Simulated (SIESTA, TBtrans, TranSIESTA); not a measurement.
# Green-function transport: 4 layers of MgO(001) between W(100) leads (partly relaxed at zero bias, lead layers held), part 2 of 3

A study of how the conductance of 4 layers of MgO(001) between W(100) leads (partly relaxed at zero bias, lead layers held) changes with the level of theory. The current runs along the third cell vector; the first and last atoms are layers of the leads.

SIESTA 5.4.2, TranSIESTA 5.4.2 and TBtrans 5.4.2; PBE, numerical atomic orbitals (DZP), PseudoDojo norm-conserving files converted to PSML; periodic bulk run (the session's first sound run).

So far. Step 3 (One principal layer of the lead): SIESTA lists orbital radii in bohr. The longest on the lead's atoms, 6.68 bohr, is 3.54 Å, so two such orbitals overlap up to 7.07 Å; the nearest atoms of layers two apart are 8.26 Å apart. The projectors of the pseudopotentials let the Hamiltonian reach a little farther than the overlap. Step 4 (Self-consistent junction, 0 V): The cycle did not converge within its cap.

### Step 5. Self-consistent junction, 0 V, case periodic cell

This step: PBE, numerical atomic orbitals (DZP), PseudoDojo norm-conserving files converted to PSML; periodic run of the junction (SIESTA 5.4.2).

Changed here: periodic cell. A periodic run needs no contour and no self-energies in its cycle; at zero bias it agrees with the open one where the leads screen well.

Contents of DEV.fdf:

```
SystemLabel DEV
NumberOfAtoms 20
NumberOfSpecies 3
%block ChemicalSpeciesLabel
  1 74 W
  2 8 O
  3 12 Mg
%endblock ChemicalSpeciesLabel
LatticeConstant 1.0 Ang
%block LatticeVectors
  3.180000 0.000000 0.000000
  0.000000 3.180000 0.000000
  0.000000 0.000000 28.040000
%endblock LatticeVectors
AtomicCoordinatesFormat Ang
%block AtomicCoordinatesAndAtomicSpecies
  0.000000 0.000000 0.795000 1
  1.590000 1.590000 2.385000 1
  0.000000 0.000000 3.975000 1
  1.590000 1.590000 5.565000 1
  0.000000 0.000000 7.219739 1
  1.590000 1.590000 8.706772 1
  1.590000 1.590000 10.944845 2
  0.000000 0.000000 10.878028 3
  0.000000 0.000000 12.980797 2
  1.590000 1.590000 12.993755 3
  1.590000 1.590000 15.059138 2
  0.000000 0.000000 15.046403 3
  0.000000 0.000000 17.095143 2
  1.590000 1.590000 17.161970 3
  0.000000 0.000000 19.333109 1
  1.590000 1.590000 20.820336 1
  0.000000 0.000000 22.475000 1
  1.590000 1.590000 24.065000 1
  0.000000 0.000000 25.655000 1
  1.590000 1.590000 27.245000 1
%endblock AtomicCoordinatesAndAtomicSpecies
XC.Functional GGA
XC.Authors PBE
PAO.BasisSize DZP
PAO.EnergyShift 0.01 Ry
PAO.SplitNorm 0.15
Mesh.Cutoff 300 Ry
ElectronicTemperature 300 K
Spin non-polarized
MaxSCFIterations 200
SCF.MustConverge true
SCF.DM.Tolerance 0.0001
SCF.H.Tolerance 0.001 eV
SCF.Mixer.Method Pulay
SCF.Mixer.Weight 0.05
SCF.Mixer.History 10
WriteMullikenPop 1
%block kgrid.MonkhorstPack
  8 0 0 0.0
  0 8 0 0.0
  0 0 2 0.0
%endblock kgrid.MonkhorstPack
%block TS.Elecs
  Left
  Right
%endblock TS.Elecs
%block TS.Elec.Left
  HS ELEC.TSHS
  DM-init bulk
  chemical-potential Left
  semi-inf-direction -A3
  electrode-position 1
  bulk true
  Eta 0.0001 eV
  Out-of-core true
  tbt.Out-of-core false
%endblock TS.Elec.Left
%block TS.Elec.Right
  HS ELEC.TSHS
  DM-init bulk
  chemical-potential Right
  semi-inf-direction +A3
  electrode-position end -1
  bulk true
  Eta 0.0001 eV
  Out-of-core true
  tbt.Out-of-core false
%endblock TS.Elec.Right
%block TS.ChemPots
  Left
  Right
%endblock TS.ChemPots
%block TS.ChemPot.Left
  mu V/2
  contour.eq
    begin
      C-Left
      T-Left
    end
%endblock TS.ChemPot.Left
%block TS.Contour.C-Left
  part circle
  from -100.0 eV + V/2 to -10 kT + V/2
  points 40
  method g-legendre
%endblock TS.Contour.C-Left
%block TS.Contour.T-Left
  part tail
  from prev to inf
  points 10
  method g-fermi
%endblock TS.Contour.T-Left
%block TS.ChemPot.Right
  mu -V/2
  contour.eq
    begin
      C-Right
      T-Right
    end
%endblock TS.ChemPot.Right
%block TS.Contour.C-Right
  part circle
  from -100.0 eV - V/2 to -10 kT - V/2
  points 40
  method g-legendre
%endblock TS.Contour.C-Right
%block TS.Contour.T-Right
  part tail
  from prev to inf
  points 10
  method g-fermi
%endblock TS.Contour.T-Right
TS.Elecs.Neglect.Principal true
TS.Contours.Eq.Pole 2.5 eV
%block TS.Contours.nEq
  neq
%endblock TS.Contours.nEq
%block TS.Contour.nEq.neq
  part line
  from -|V|/2 - 5 kT to |V|/2 + 5 kT
  delta 0.02 eV
  method mid-rule
%endblock TS.Contour.nEq.neq
Diag.ParallelOverK true
SaveElectrostaticPotential true
DM.UseSaveDM true
SolutionMethod diagon
TS.HS.Save true
```

The run is started by

```console
$ OMP_NUM_THREADS=1 mpirun -n 4 siesta DEV.fdf > periodic.scf0.out
```

What it wrote:

```text
[...]
initatomlists: Number of atoms, orbitals, and projectors:     20   316   468
siesta: k-grid: Number of k-points = 77
Attempting to read DM from file... Failed...
InitMesh: MESH = 36 x 36 x 300 = 388800
[...]
iscf     Eharris(eV)        E_KS(eV)     FreeEng(eV)     dDmax    Ef(eV) dHmax(eV)
[...]
scf:   23   -33027.298749   -33027.298746   -33027.318662  0.000081 -3.043240  0.004505
   scf:   24   -33027.298755   -33027.298751   -33027.318663  0.000108 -3.043309  0.003137
   scf:   25   -33027.298759   -33027.298755   -33027.318663  0.000077 -3.043299  0.001639
   scf:   26   -33027.298765   -33027.298760   -33027.318664  0.000067 -3.043220  0.000792
[...]
SCF Convergence by DM+H criterion
max |DM_out - DM_in|         :     0.0000669400
max |H_out - H_in|      (eV) :     0.0007923262
SCF cycle converged after 26 iterations
siesta:         Total =  -33027.298760
siesta:         Fermi =      -3.043220
Job completed
```

Wall time 100 s (4 MPI ranks of Arm Neoverse V1, shared host); peak memory 1.1 GiB.

The potential energy less E_F, planar mean oscillates, so the rows of the table below give means over windows of 2 Å about each position, cut where the curve ends. Its first 14 maxima inside the range that stand out by 2 % of the span (Å: eV): 1.6: -9.21, 3.2: -9.15, 4.8: -9.07, 6.4: -7.98, 7.9: -10.7, 9.9: -1.75, 12.0: -1.42, 14.0: -1.70, 16.1: -1.42, 18.1: -1.76, 20.1: -10.7, 21.7: -7.98, 23.3: -9.07, 24.9: -9.15. Its first 14 minima: 0.8: -31.6, 2.4: -31.6, 4.0: -31.5, 5.6: -31.4, 7.2: -31.5, 8.7: -31.3, 10.9: -17.2, 13.0: -17.3, 15.0: -17.3, 17.1: -17.2, 19.3: -31.3, 20.8: -31.5, 22.4: -31.4, 24.0: -31.5.

Electrostatic, planar mean. Potential energy less E_F, planar mean against z; means over each step:

```tsv
z (Å)	potential energy less E_F, planar mean (eV)
0	-21.5
2	-19.1
4	-17.4
6	-18.4
8	-22.4
10	-8.14
12	-7.20
14	-7.43
16	-7.21
18	-8.04
20	-22.3
22	-18.7
24	-17.4
26	-18.8
```

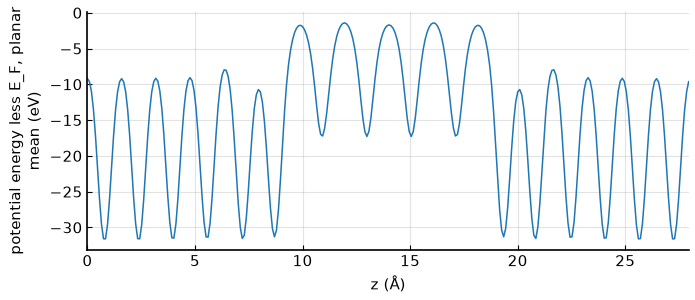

Potential energy less E_F, planar mean, plotted against z.

Counted from each run's Fermi level, the end layer's on-site energies lie 0.087 eV from those of the bulk electrode, a step that scatters a little. The largest force on an atom between the electrode layers is 0.55 eV/Å.

### Step 6. Transmission at zero bias

This step: PBE, numerical atomic orbitals (DZP), PseudoDojo norm-conserving files converted to PSML; Hamiltonian of the periodic cell between leads' self-energies (TBtrans 5.4.2).

T(E) comes from the Green function of the saved Hamiltonian with both leads attached, energy by energy.

Contents of TBT.fdf:

```
TS.Voltage 0 eV
TBT.HS DEV.TSHS
%block TBT.k
  16 0 0 0.0
  0 16 0 0.0
  0 0 1 0.0
%endblock TBT.k
%block TBT.Contour.line
  from -0.62 eV to 0.62 eV
  delta 0.04 eV
  method mid-rule
%endblock TBT.Contour.line
TBT.T.Bulk true
TBT.DOS.Gf true
TBT.T.Eig 0
TBT.Elecs.Eta 0.0001 eV
%include DEV.fdf
```

The run is started by

```console
$ OMP_NUM_THREADS=1 mpirun -n 4 tbtrans TBT.fdf > periodic.tbt0.out
```

What it wrote:

```text
[set-up: chosen lines alone; mixer, timer, moment and ruler lines and repeats of a warning are left out throughout]
                           *  WELCOME TO TBtrans  *
reinit: Reading from file TBT.fdf
reinit: System Label: DEV
tbt: Number of transport k-points = 130
tbt: Electronic temperature (reference)             =  300.0000 K
tbt: No applied bias
tbt:           >> Electrodes <<
tbt: >> Left
tbt:   Chemical shift                               =    0.000000 eV
tbt:   Electronic temperature                       =  300.000000 K
tbt:   Electrode self-energy imaginary Eta          =  0.1000E-03 eV
tbt: >> Right
tbt:   Chemical shift                               =    0.000000 eV
tbt:   Electronic temperature                       =  300.000000 K
tbt:   Electrode self-energy imaginary Eta          =  0.1000E-03 eV
ts:              >> TBtrans contour <<
 Left principal cell is perfect!
 Right principal cell is perfect!
Region (12): [A]-device
  [ 5 -- 16 ]
  [ 1 -- 4 ]
  [ 17 -- 20 ]
  [ 12 -- 16 ]
Region (3): [TRI] device region
tbt: [memory] sum of electrode and sparse: 9.204 MB
tbt: Estimated file size of DEV.TBT.nc: 4.912 MB
[...]
Currents (ensure entire Fermi function window):
Left -> Right, V [V] / I [A]:  0.00000     V /  0.00000     A
Left -> Right, V [V] / P [W]:  0.00000     V /  0.00000     W
```

The job ended after 52 s (4 MPI ranks; peak memory 0.19 GiB).

Numbers from this step:

- transmission at the Fermi level: 4.30e-4
- open channels of the lead: 1.351
- conductance: 0.001079 G₀
- conductance per area: 8.27e11 S/m²
- thermopower: -186.7 μV/K

One spin. The transmission by energy, zero at the Fermi level:

```tsv
energy (eV)	transmission
-0.600	6.7e-4
-0.480	1.7e-4
-0.360	0.00271
-0.320	2.9e-4
-0.200	3.0e-5
-0.080	7.3e-5
0.000	4.3e-4
0.080	0.00316
0.160	0.0160
0.200	0.00951
0.320	0.0208
0.480	0.0141
0.600	0.0240
```

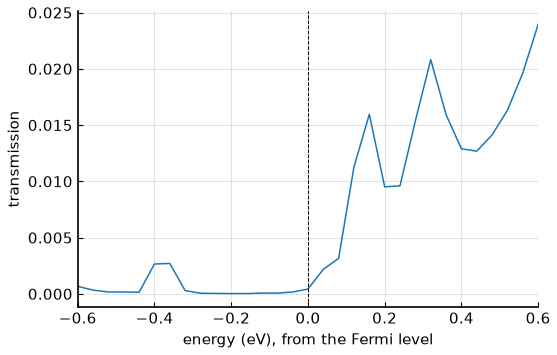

Transmission against energy.

At the mean Fermi level; k in fractions of b1, b2. Transmission by k, the first 40 of 130 rows:

```tsv
k1	k2	weight	t
-0.4375	0	0.007812	2.46e-4
-0.375	0	0.007812	2.89e-5
-0.3125	0	0.007812	3.52e-5
-0.25	0	0.007812	5.12e-9
-0.1875	0	0.007812	4.29e-8
-0.125	0	0.007812	0.009319
-0.0625	0	0.007812	0.01152
0	0	0.003906	1.26e-6
0.5	0	0.003906	9.70e-5
-0.4375	0.0625	0.007812	2.12e-4
-0.375	0.0625	0.007812	3.36e-5
-0.3125	0.0625	0.007812	1.82e-5
-0.25	0.0625	0.007812	2.28e-8
-0.1875	0.0625	0.007812	3.61e-6
-0.125	0.0625	0.007812	6.55e-4
-0.0625	0.0625	0.007812	0.004203
0	0.0625	0.007812	0.01152
0.0625	0.0625	0.007812	0.004203
0.125	0.0625	0.007812	6.55e-4
0.1875	0.0625	0.007812	3.61e-6
0.25	0.0625	0.007812	2.28e-8
0.3125	0.0625	0.007812	1.82e-5
0.375	0.0625	0.007812	3.36e-5
0.4375	0.0625	0.007812	2.12e-4
0.5	0.0625	0.007812	3.87e-5
-0.4375	0.125	0.007812	3.81e-8
-0.375	0.125	0.007812	7.02e-8
-0.3125	0.125	0.007812	6.72e-7
-0.25	0.125	0.007812	1.48e-6
-0.1875	0.125	0.007812	4.59e-7
-0.125	0.125	0.007812	9.94e-6
-0.0625	0.125	0.007812	6.55e-4
0	0.125	0.007812	0.009319
0.0625	0.125	0.007812	6.55e-4
0.125	0.125	0.007812	9.94e-6
0.1875	0.125	0.007812	4.59e-7
0.25	0.125	0.007812	1.48e-6
0.3125	0.125	0.007812	6.72e-7
0.375	0.125	0.007812	7.02e-8
0.4375	0.125	0.007812	3.81e-8
```

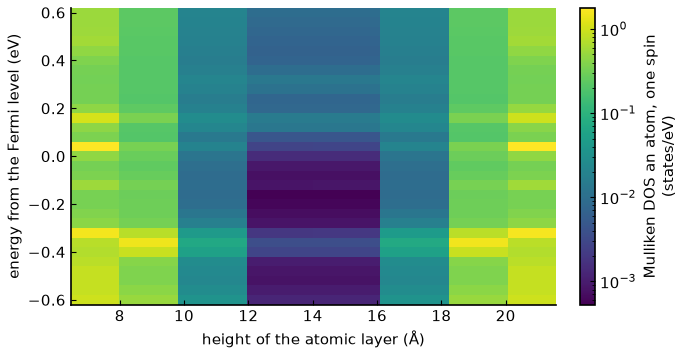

Mulliken DOS an atom, one spin over height of the atomic layer and energy from the Fermi level.

One spin. Table of open channels of the lead by energy, zero at the Fermi level:

```tsv
energy (eV)	open channels of the lead
-0.600	1.24
-0.520	1.15
-0.440	1.10
-0.400	1.13
-0.320	1.16
-0.240	1.12
-0.160	1.18
-0.120	1.16
-0.040	1.32
0.000	1.35
0.040	1.36
0.120	1.34
0.160	1.40
0.240	1.60
0.320	1.60
0.400	1.76
0.440	1.88
0.520	2.01
0.600	2.04
```

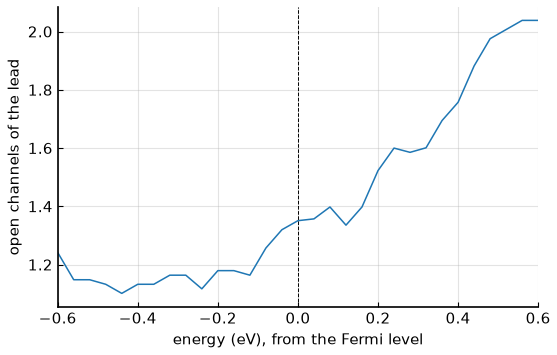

Open channels of the lead, plotted against energy.

One spin; device region. Density of states, device against energy, zero at the Fermi level; read off at these points:

```tsv
energy (eV)	density of states, device (states/eV)
-0.600	3.09
-0.480	2.64
-0.320	4.89
-0.200	1.33
-0.120	1.84
-0.080	1.30
0.000	1.55
0.040	4.62
0.080	1.19
0.160	2.89
0.200	1.53
0.320	1.20
0.480	1.69
0.600	1.65
```

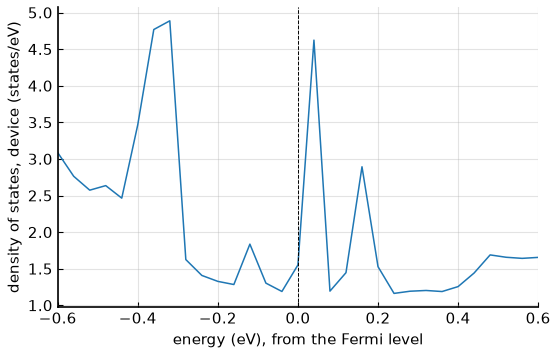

Density of states, device, plotted against energy.

The conductance is 0.00108 G0. That is a thermal mean; T at the Fermi level itself gives 4.3e-4 G0. By hand: With G0 = 2e²/h = 77.48 µS, G = 0.00108 × 77.48 µS = 0.0836 µS, a resistance of 12.0 MΩ a cell. Per area that is a resistance of 1.21 Ω µm². The largest transmission lies at k = (-0.06, 0.00), 0.012.

### Step 7. The junction at zero bias, case basis SZP, periodic cell

This step: PBE, numerical atomic orbitals (SZP), PseudoDojo norm-conserving files converted to PSML; periodic run of the junction (SIESTA 5.4.2).

Changed here: basis SZP, periodic cell. A smaller basis is cheaper as a rule and a larger one more complete; the conductance shows what that is worth. The electrode was run again at this level first.

Edit DEV.fdf of step 5 so:

```diff
@@ -39,3 +39,3 @@
 XC.Authors PBE
-PAO.BasisSize DZP
+PAO.BasisSize SZP
 PAO.EnergyShift 0.01 Ry
```

The run is started by

```console
$ OMP_NUM_THREADS=1 mpirun -n 4 siesta DEV.fdf > szp.scf0.out
```

What it wrote:

```text
[...]
initatomlists: Number of atoms, orbitals, and projectors:     20   224   468
siesta: k-grid: Number of k-points = 77
Attempting to read DM from file... Failed...
InitMesh: MESH = 36 x 36 x 300 = 388800
[...]
iscf     Eharris(eV)        E_KS(eV)     FreeEng(eV)     dDmax    Ef(eV) dHmax(eV)
[...]
scf:   22   -33023.629456   -33023.629437   -33023.649121  0.000152 -2.869883  0.002978
   scf:   23   -33023.629437   -33023.629437   -33023.649122  0.000023 -2.869899  0.002337
   scf:   24   -33023.629445   -33023.629441   -33023.649122  0.000081 -2.869832  0.001589
   scf:   25   -33023.629444   -33023.629442   -33023.649122  0.000013 -2.869816  0.000675
[...]
SCF Convergence by DM+H criterion
max |DM_out - DM_in|         :     0.0000125826
max |H_out - H_in|      (eV) :     0.0006745409
SCF cycle converged after 25 iterations
siesta:         Total =  -33023.629442
siesta:         Fermi =      -2.869816
Job completed
```

Wall time 49 s (4 MPI ranks); peak memory 0.92 GiB.

The potential energy less E_F, planar mean oscillates, so the rows of the table below give means over windows of 2 Å about each position, cut where the curve ends. Its first 14 maxima inside the range that stand out by 2 % of the span (Å: eV): 1.6: -9.28, 3.2: -9.23, 4.8: -9.13, 6.4: -8.05, 7.9: -10.8, 9.9: -2.00, 12.0: -1.93, 14.0: -2.22, 16.1: -1.93, 18.1: -2.01, 20.1: -10.8, 21.7: -8.05, 23.3: -9.13, 24.9: -9.23. Its first 14 minima: 0.8: -31.7, 2.4: -31.7, 4.0: -31.6, 5.6: -31.4, 7.2: -31.6, 8.7: -31.3, 10.9: -17.5, 13.0: -17.6, 15.0: -17.6, 17.1: -17.5, 19.3: -31.3, 20.8: -31.6, 22.4: -31.4, 24.0: -31.6.

Electrostatic, planar mean. The potential energy less E_F, planar mean by z; means over each step:

```tsv
z (Å)	potential energy less E_F, planar mean (eV)
0	-21.6
2	-19.2
4	-17.5
6	-18.5
8	-22.5
10	-8.37
12	-7.62
14	-7.86
16	-7.64
18	-8.28
20	-22.3
22	-18.8
24	-17.5
26	-18.9
```

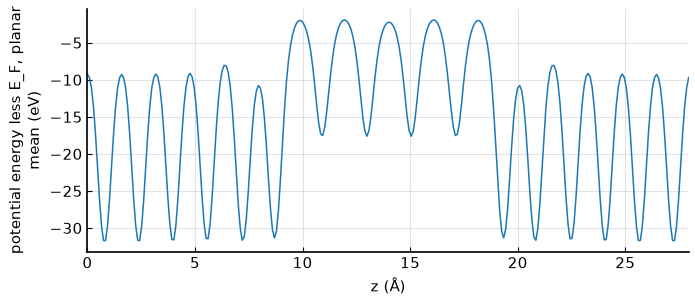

Potential energy less E_F, planar mean against z.

Counted from each run's Fermi level, the end layer's on-site energies lie 0.10 eV from those of the bulk electrode, a step that scatters a little. The largest force on an atom between the electrode layers is 0.85 eV/Å.

### Step 8. T(E) at 0 V

This step: PBE, numerical atomic orbitals (SZP), PseudoDojo norm-conserving files converted to PSML; Hamiltonian of the periodic cell between leads' self-energies (TBtrans 5.4.2).

TBT.fdf is that of step 6.

The run is started by

```console
$ OMP_NUM_THREADS=1 mpirun -n 4 tbtrans TBT.fdf > szp.tbt0.out
```

What it wrote:

```text
[set-up: chosen lines alone; mixer, timer, moment and ruler lines and repeats of a warning are left out throughout]
                           *  WELCOME TO TBtrans  *
reinit: Reading from file TBT.fdf
reinit: System Label: DEV
tbt: Number of transport k-points = 130
tbt: Electronic temperature (reference)             =  300.0000 K
tbt: No applied bias
tbt:           >> Electrodes <<
tbt: >> Left
tbt:   Chemical shift                               =    0.000000 eV
tbt:   Electronic temperature                       =  300.000000 K
[...]
tbt:   Chemical shift                               =    0.000000 eV
tbt:   Electronic temperature                       =  300.000000 K
tbt:   Electrode self-energy imaginary Eta          =  0.1000E-03 eV
ts:              >> TBtrans contour <<
 Left principal cell is perfect!
 Right principal cell is perfect!
Region (12): [A]-device
  [ 5 -- 16 ]
  [ 1 -- 4 ]
  [ 17 -- 20 ]
  [ 12 -- 16 ]
Region (3): [TRI] device region
tbt: [memory] sum of electrode and sparse: 5.081 MB
tbt: Estimated file size of DEV.TBT.nc: 3.497 MB
[...]
Currents (ensure entire Fermi function window):
Left -> Right, V [V] / I [A]:  0.00000     V /  0.00000     A
Left -> Right, V [V] / P [W]:  0.00000     V /  0.00000     W
```

It took 19 s on 4 MPI ranks; peak memory 0.2 GiB.

One spin. The transmission by energy, zero at the Fermi level:

```tsv
energy (eV)	transmission
-0.600	6.4e-5
-0.520	1.1e-4
-0.480	0.00369
-0.400	5.6e-5
-0.320	0.00507
-0.240	4.3e-4
-0.120	8.1e-5
-0.040	1.6e-4
0.000	4.0e-4
0.040	0.00126
0.120	0.0144
0.240	0.00961
0.280	0.0197
0.320	0.0142
0.400	0.00970
0.520	0.0164
0.600	0.0243
```

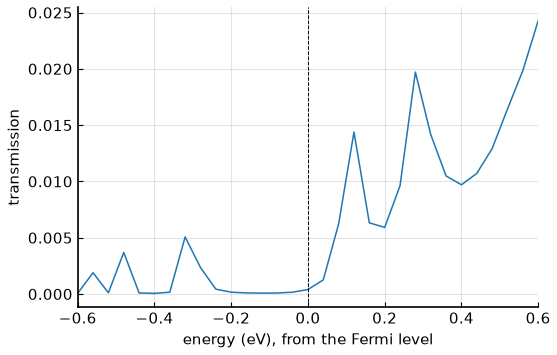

Transmission against energy.

The conductance is 0.00108 G0, within 0.5 % of that of the case periodic cell. That is a thermal mean; T at the Fermi level itself gives 4.0e-4 G0. Per area that is a resistance of 1.21 Ω µm².

### Step 9. The junction at zero bias, case functional LDA, periodic cell

This step: LDA, numerical atomic orbitals (DZP), PseudoDojo norm-conserving files converted to PSML; periodic run of the junction (SIESTA 5.4.2).

Changed here: functional LDA, periodic cell. The functional moves the levels of the channel against the Fermi level. The electrode was run again at this level first.

Edit DEV.fdf of step 7 so:

```diff
@@ -37,5 +37,5 @@
 %endblock AtomicCoordinatesAndAtomicSpecies
-XC.Functional GGA
-XC.Authors PBE
-PAO.BasisSize SZP
+XC.Functional LDA
+XC.Authors PW92
+PAO.BasisSize DZP
 PAO.EnergyShift 0.01 Ry
```

The run is started by

```console
$ OMP_NUM_THREADS=1 mpirun -n 4 siesta DEV.fdf > lda.scf0.out
```

What it wrote:

```text
[...]
initatomlists: Number of atoms, orbitals, and projectors:     20   316   468
siesta: k-grid: Number of k-points = 77
Attempting to read DM from file... Failed...
InitMesh: MESH = 36 x 36 x 300 = 388800
[...]
iscf     Eharris(eV)        E_KS(eV)     FreeEng(eV)     dDmax    Ef(eV) dHmax(eV)
[...]
scf:   23   -33035.066054   -33035.066054   -33035.088562  0.000135 -3.310668  0.005608
   scf:   24   -33035.066055   -33035.066055   -33035.088564  0.000167 -3.310865  0.001706
   scf:   25   -33035.066056   -33035.066055   -33035.088564  0.000038 -3.310902  0.001408
   scf:   26   -33035.066058   -33035.066057   -33035.088564  0.000054 -3.310943  0.000644
[...]
SCF Convergence by DM+H criterion
max |DM_out - DM_in|         :     0.0000542391
max |H_out - H_in|      (eV) :     0.0006440653
SCF cycle converged after 26 iterations
siesta:         Total =  -33035.066057
siesta:         Fermi =      -3.310943
Job completed
```

It took 98 s on 4 MPI ranks; peak memory 1.1 GiB.

The potential energy less E_F, planar mean oscillates, so the rows of the table below give means over windows of 2 Å about each position, cut where the curve ends. Its first 14 maxima inside the range that stand out by 2 % of the span (Å: eV): 1.6: -8.82, 3.2: -8.77, 4.8: -8.68, 6.4: -7.61, 7.9: -10.3, 9.9: -1.40, 12.0: -0.979, 14.0: -1.25, 16.1: -0.981, 18.1: -1.40, 20.1: -10.3, 21.7: -7.62, 23.3: -8.68, 24.9: -8.77. Its first 14 minima: 0.8: -31.5, 2.4: -31.5, 4.0: -31.4, 5.6: -31.2, 7.2: -31.4, 8.7: -31.2, 10.9: -16.8, 13.0: -16.9, 15.0: -16.9, 17.1: -16.8, 19.3: -31.2, 20.8: -31.4, 22.4: -31.3, 24.0: -31.4.

Electrostatic, planar mean. Table of potential energy less E_F, planar mean by z; means over each step:

```tsv
z (Å)	potential energy less E_F, planar mean (eV)
0	-21.3
2	-18.9
4	-17.1
6	-18.2
8	-22.2
10	-7.80
12	-6.80
14	-7.02
16	-6.81
18	-7.71
20	-22.1
22	-18.5
24	-17.1
26	-18.6
```

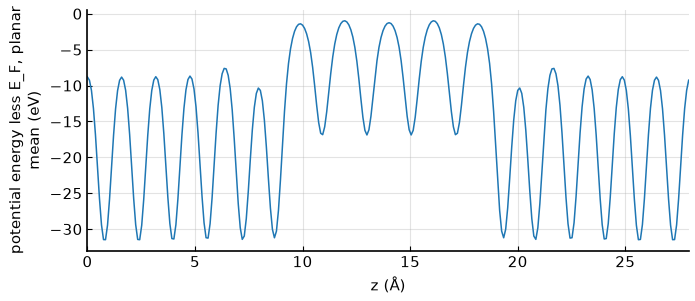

Potential energy less E_F, planar mean, plotted against z.

Counted from each run's Fermi level, the end layer's on-site energies lie 0.084 eV from those of the bulk electrode, a step that scatters a little. The largest force on an atom between the electrode layers is 0.46 eV/Å.

(Part 2 of 3 ends here.)

[Logs are printed without paths, hosts, clocks, repeated set-up lines and the standing remarks that a program may print on its own settings, such as how far it seeks lower states.]

[Hosts, paths, dates, database ids (printed as entryN), source tags and the programs' standing remarks are cut or masked in the printed files.]

[The hand estimate by Mott's formula is printed only where it lies within 25 % of the full integral.]
